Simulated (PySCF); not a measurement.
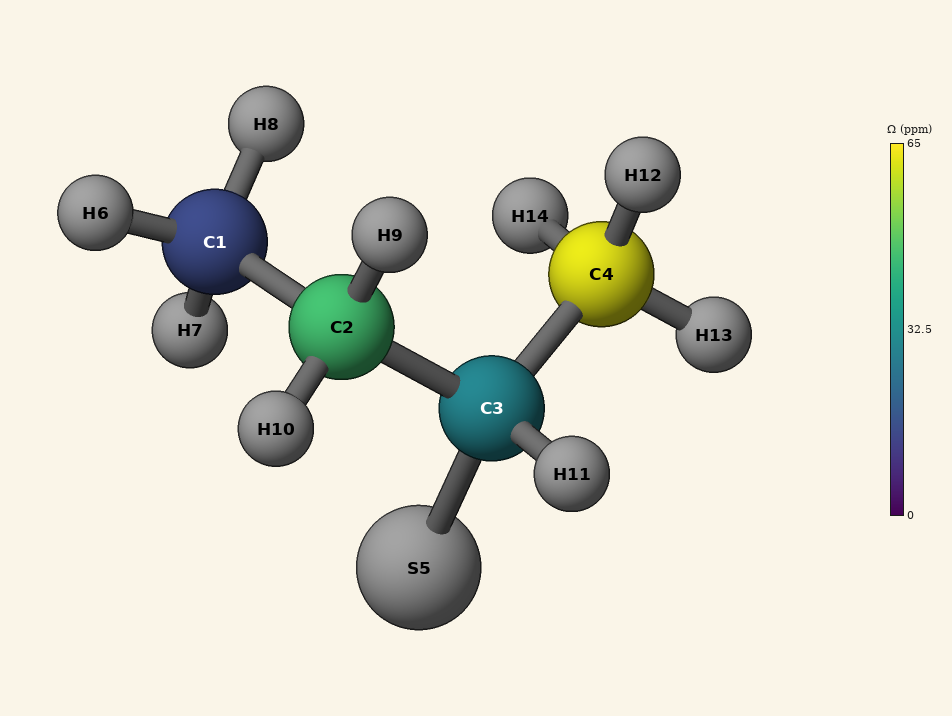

The C atoms are coloured by the span of their shielding tensor. The species has charge −1 and is a spin singlet. Geometry: an end point of a reaction path computed with GFN2-xTB. Level of theory: GIAO PBE0/pcSseg-1 NMR shielding, non-relativistic, gas phase (PySCF 2.14.0). Principal shieldings σ11 ≤ σ22 ≤ σ33, span Ω = σ33 − σ11, skew κ = 3(σiso − σ22)/Ω.

**Which C atom has the most anisotropic shielding?**

C4, with a span of 62 ppm.

Give the shielding tensors of the C atoms.

```
atom    σ11    σ22    σ33   σiso     Ω      κ
  C1  172.9  180.2  187.8  180.3  14.8   0.01
  C2  123.0  148.1  168.7  146.6  45.7  −0.10
  C3  127.4  143.9  156.8  142.7  29.4  −0.12
  C4  127.4  149.3  189.7  155.5  62.3   0.30
```

Shieldings and span in ppm.

The PBE0/pcSseg-1 NMR shielding run behind this (14 atoms in its input) took 22 s of wall time on one thread of Arm Neoverse N1, with a peak memory of 0.72 GiB. The host was shared with other jobs, which can slow a run.
